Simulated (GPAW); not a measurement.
# Work function of 2H-MoOS monolayer at several levels, part 2 of 2

Wanted: work functions and dipole of 2H-MoOS monolayer, with the cost of each level. Where a layer proves gapped, the work function hangs on where the smearing puts the Fermi level, and the band edges take its place.

GPAW 26.7.0; GPAW, PAW setups; layer in a repeated cell with vacuum, relaxation of atoms and in-plane cell (the session's first sound run).

So far, upper work function (eV): step 3 (plane waves, PBE) 6.18; step 4 (self-consistent run: xc = "vdW-DF2", GPAW, PAW setups, GPAW) 6.74; step 5 (self-consistent run: xc = "RPBE") 6.05; step 6 (OptPBE vdW: xc = "optPBE-vdW", GPAW, PAW setups, GPAW) 6.49; step 7 (self-consistent run: xc = "revPBE") 6.05.

**8. Self-consistent run: xc = "LDA"**

Level of this step: GPAW, PAW setups; slab in vacuum (GPAW).

The same geometry under LDA, to see how far the functional moves the levels against the vacuum.

File run.py:

```python
import json
import numpy as np
from ase import Atoms
from gpaw import GPAW, PW

slab = Atoms(
    ['S', 'Mo', 'O'],
    positions=[
        [-0.00000, 1.72208, 9.00000],
        [0.00000, -0.00000, 10.63589],
        [-0.00000, 1.72208, 11.78889]],
    cell=[[2.98274, -0.0, 0.0], [-1.49137, 2.58313, 0.0], [0.0, 0.0, 20.7889]],
    pbc=[True, True, False])

slab.calc = GPAW(mode=PW(500), xc='LDA', kpts={'size': (12, 12, 1), 'gamma': True},
                 occupations={'name': 'fermi-dirac', 'width': 0.05}, nbands='160%',
                 convergence={'density': 1e-05}, maxiter=200,
                 poissonsolver={'dipolelayer': 'xy'},
                 symmetry={'tolerance': 1e-3}, txt='slab.txt')
result = {}
energy = slab.get_potential_energy()
fermi = slab.calc.get_fermi_level()
v = slab.calc.get_electrostatic_potential().mean((0, 1)) - fermi
n = slab.calc.get_pseudo_density().mean((0, 1))
L = slab.cell[2, 2]
z = np.arange(len(v)) * L / len(v)
low, high = slab.positions[:, 2].min(), slab.positions[:, 2].max()
below, above = np.interp([low - 6.8, high + 6.8], z, v)
slopes = [np.interp(x, z, np.gradient(v, z)) for x in (low - 6.8, high + 6.8)]
eps = np.array([[slab.calc.get_eigenvalues(k, s) for k in range(len(slab.calc.get_ibz_k_points()))]
                for s in range(slab.calc.get_number_of_spins())]) - fermi
top, bottom = eps[eps < 0].max(), eps[eps > 0].min()
dipole = slab.get_dipole_moment()[2]
print(f'energy {energy:.4f} eV, Fermi level {fermi:.4f} eV, dipole {dipole:.5f} e A')
print(f'potential 6.8 A off the faces, from the Fermi level: lower {below:.4f} eV, upper {above:.4f} eV')
print(f'slope of the potential there: lower {slopes[0]:.5f}, upper {slopes[1]:.5f} eV/A')
print(f'nearest levels on the mesh: {top:.4f} and {bottom:.4f} eV')
print('magnetic moment', round(slab.get_magnetic_moment(), 3))
result.update(energy=energy, fermi=fermi, dipole=dipole, below=below, above=above, slopes=slopes, edges=[top, bottom],
              z=z.tolist(), v=v.tolist(), n=n.tolist(), positions=slab.positions.tolist(),
              forces=slab.get_forces(apply_constraint=False).tolist(), moments=slab.get_magnetic_moments().tolist())
json.dump(result, open('result.json', 'w'))
```

Launch:

```bash
> OMP_NUM_THREADS=1 OPENBLAS_NUM_THREADS=1 python run.py
```

The program printed:

```text
energy -26.8506 eV, Fermi level -1.7689 eV, dipole -0.08181 e A
potential 6.8 A off the faces, from the Fermi level: lower 4.6064 eV, upper 6.5247 eV
slope of the potential there: lower -0.00075, upper 0.00055 eV/A
nearest levels on the mesh: -0.5746 and 0.5927 eV
magnetic moment 0.0
```

It took 32 s on 1 thread of Intel Xeon Platinum 8375C at 2.90GHz (Ice Lake), shared host; peak memory 0.21 GiB.

This step gave:

| Quantity | Value |
| --- | --- |
| dipole along the normal | -0.08181 e·Å |
| levels nearest the Fermi level on the mesh | -0.5746, 0.5927 eV from the Fermi level |
| upper work function | 6.525 eV |
| lower work function | 4.606 eV |
| upper ionisation energy | 7.099 eV |

The highest filled level lies 0.575 eV under the Fermi level, so the ionisation energy from the upper face is 6.525 + 0.575 = 7.099 eV, against 6.760 eV in the base run.

**9. Real-space grid: mode = "fd"**

A real-space grid is a second complete basis, so it checks the plane-wave result.

run.py: that of step 8 with these lines changed.

```diff
@@ -3,3 +3,3 @@
 from ase import Atoms
-from gpaw import GPAW, PW
+from gpaw import GPAW
 
@@ -14,3 +14,3 @@
 
-slab.calc = GPAW(mode=PW(500), xc='LDA', kpts={'size': (12, 12, 1), 'gamma': True},
+slab.calc = GPAW(mode='fd', h=0.18, xc='PBE', kpts={'size': (12, 12, 1), 'gamma': True},
                  occupations={'name': 'fermi-dirac', 'width': 0.05}, nbands='160%',
```

The program printed:

```text
energy -24.5702 eV, Fermi level -5.2760 eV, dipole -0.07815 e A
potential 6.8 A off the faces, from the Fermi level: lower 4.3584 eV, upper 6.1937 eV
slope of the potential there: lower 0.00000, upper 0.00000 eV/A
nearest levels on the mesh: -0.5761 and 0.5951 eV
magnetic moment 0.0
```

It took 2.1 min on 1 thread; peak memory 0.45 GiB.

Numbers from this step:

* dipole along the normal: -0.07815 e·Å
* levels nearest the Fermi level on the mesh: -0.5761, 0.5951 eV from the Fermi level
* upper work function: 6.194 eV
* lower work function: 4.358 eV
* upper ionisation energy: 6.770 eV

Electrostatic potential energy of an electron (without an applied field's), less the Fermi level, planar mean against z:

```
z (Å)  electrostatic potential energy of an electron (without an applied field's), less the Fermi level, planar mean (eV)
    0                                                                                                                5.28
    2                                                                                                                4.36
    4                                                                                                                4.36
    6                                                                                                                4.35
    8                                                                                                                1.88
   10                                                                                                               -10.4
   12                                                                                                               -6.04
   14                                                                                                                6.19
   16                                                                                                                6.19
   18                                                                                                                6.19
   20                                                                                                                6.19
```

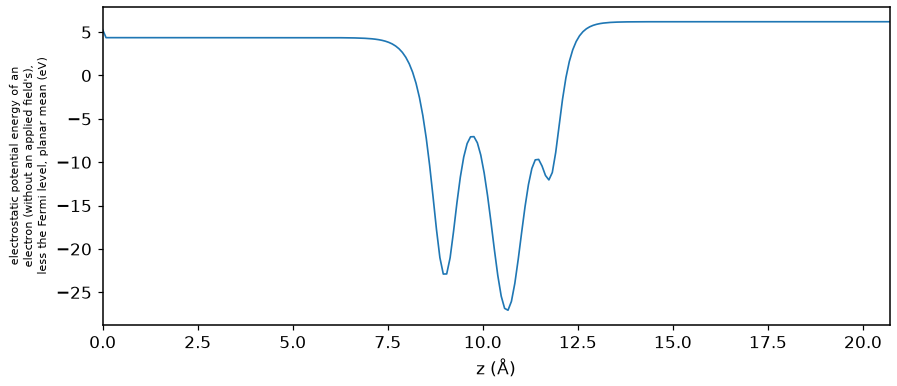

Electrostatic potential energy of an electron (without an applied field's), less the Fermi level, planar mean against z.

The highest filled level lies 0.576 eV under the Fermi level, so the ionisation energy from the upper face is 6.194 + 0.576 = 6.770 eV, against 6.760 eV in the base run.

**10. Atomic orbitals: mode = "lcao"**

Atom-centred orbitals end a few angstrom from the surface, which tests how much the density's tail matters.

run.py: that of step 9 with these lines changed.

```diff
@@ -14,4 +14,4 @@
 
-slab.calc = GPAW(mode='fd', h=0.18, xc='PBE', kpts={'size': (12, 12, 1), 'gamma': True},
-                 occupations={'name': 'fermi-dirac', 'width': 0.05}, nbands='160%',
+slab.calc = GPAW(mode='lcao', basis='dzp', h=0.18, xc='PBE', kpts={'size': (12, 12, 1), 'gamma': True},
+                 occupations={'name': 'fermi-dirac', 'width': 0.05}, nbands='120%',
                  convergence={'density': 1e-05}, maxiter=200,
```

The program printed:

```text
energy -22.7459 eV, Fermi level -5.3661 eV, dipole -0.09121 e A
potential 6.8 A off the faces, from the Fermi level: lower 4.2951 eV, upper 6.4371 eV
slope of the potential there: lower 0.00000, upper 0.00000 eV/A
nearest levels on the mesh: -0.5116 and 0.5419 eV
magnetic moment 0.0
```

Elapsed: 3.4 min, on 1 thread; peak memory 0.27 GiB.

Numbers from this step:

- dipole along the normal: -0.09121 e·Å
- levels nearest the Fermi level on the mesh: -0.5116, 0.5419 eV from the Fermi level
- upper work function: 6.437 eV
- lower work function: 4.295 eV
- upper ionisation energy: 6.949 eV

Electrostatic potential energy of an electron (without an applied field's), less the Fermi level, planar mean against z:

```
z (Å)  electrostatic potential energy of an electron (without an applied field's), less the Fermi level, planar mean (eV)
    0                                                                                                                5.37
    2                                                                                                                4.30
    4                                                                                                                4.30
    6                                                                                                                4.29
    8                                                                                                                1.84
   10                                                                                                               -10.7
   12                                                                                                               -5.95
   14                                                                                                                6.42
   16                                                                                                                6.44
   18                                                                                                                6.44
   20                                                                                                                6.44
```

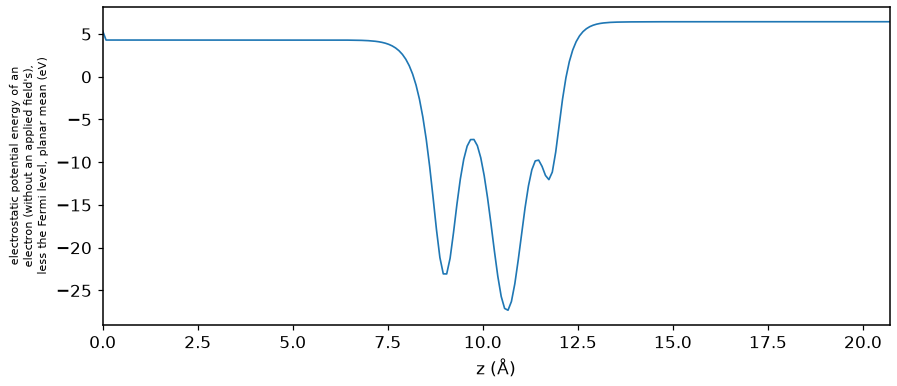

Electrostatic potential energy of an electron (without an applied field's), less the Fermi level, planar mean, plotted against z.

The highest filled level lies 0.512 eV under the Fermi level, so the ionisation energy from the upper face is 6.437 + 0.512 = 6.949 eV, against 6.760 eV in the base run.

**11. Cost and result by level**

Times are for 1 thread of Intel Xeon Platinum 8375C at 2.90GHz (Ice Lake), shared host. Results by setting:

```
no.         run  upper ionisation energy (eV)     time  memory (GiB)
  1          pw                         6.760     27 s          0.21
  2     vdW DF2                         7.330     46 s          0.36
  3        RPBE                         6.629     25 s          0.21
  4  optPBE vdW                         7.074     42 s          0.36
  5      revPBE                         6.629     30 s          0.21
  6         LDA                         7.099     32 s          0.21
  7          fd                         6.770  2.1 min          0.45
  8        lcao                         6.949  3.4 min          0.27
```

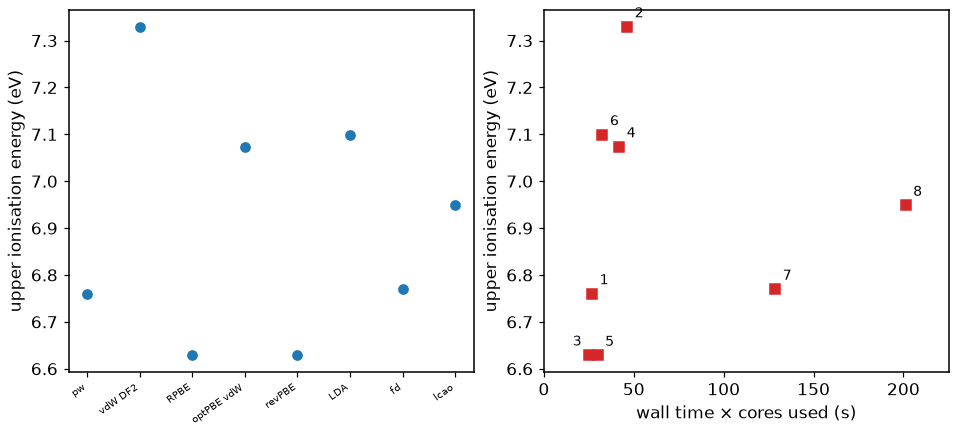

The series as plots; the last panel sets the first result against cost, with the runs numbered as in the table.

**12. Side by side**

Results and costs are gathered.

This step: comparison of work functions, dipole and cost (GPAW 26.7.0).

Ladder, by row:

```
      step  code  work function, upper (eV)  work function, lower (eV)  dipole (e Å)  wall time (s)  peak memory (GiB)  threads
        pw  GPAW                      6.183                      4.363       -0.0776          26.79               0.21        1
   vdW-DF2  GPAW                      6.739                      4.781       -0.0835          46.27               0.36        1
      RPBE  GPAW                      6.051                      4.267      -0.07609          25.26               0.21        1
optPBE-vdW  GPAW                      6.492                      4.618      -0.07993          41.81               0.36        1
    revPBE  GPAW                      6.053                      4.265      -0.07627          29.82               0.21        1
       LDA  GPAW                      6.525                      4.606      -0.08181           32.5               0.21        1
        fd  GPAW                      6.194                      4.358      -0.07815          128.6               0.45        1
      lcao  GPAW                      6.437                      4.295      -0.09121          201.2               0.27        1
```

**13. Outcome**

```json
{
 "work function, upper and lower face (Fermi level placed in the gap by the smearing)": "6.183 and 4.363 eV",
 "ionisation energy from the upper face (highest filled level on the mesh)": "6.76 eV",
 "electron affinity from the upper face (lowest empty Kohn-Sham level on the mesh)": "5.59 eV",
 "dipole along the normal": "-0.0776 e Å"
}
```

What this shows: With plane waves and PBE the ionisation energy from the upper face is 6.76 eV and the Kohn-Sham electron affinity 5.59 eV. The two faces differ by 1.8 eV, the step that the slab's dipole makes (e p/(ε0 A) gives 1.8 eV), so the dipole layer is needed. The levels nearest the Fermi level on the mesh lie 1.17 eV apart, so the slab is gapped there: the smearing puts the Fermi level inside the gap, and from either face the ionisation energy is the work function plus 0.58 eV. Both are Kohn-Sham levels on the mesh, and semilocal gaps are too small, so the affinity tends to come out too large and the ionisation energy too small. Work functions of a gapped slab move with the place of the Fermi level in the gap; over the runs without a planted fault the highest filled level on the mesh lies 6.63 (revPBE) to 7.33 eV (vdW-DF2) under the upper vacuum level. The relaxation of atoms and cell ran in a fully periodic cell without the dipole layer, so the atoms of this polar layer felt a small spurious field. The layer's cell and atoms come from the relaxation; spin-orbit coupling and temperature are left out.

[Logs are printed without paths, hosts, clocks, repeated set-up lines and the standing remarks that a program may print on its own settings, such as how far it seeks lower states.]

[Hosts, paths, dates, database ids (printed as entryN), source tags and the programs' standing remarks are cut or masked in the printed files.]
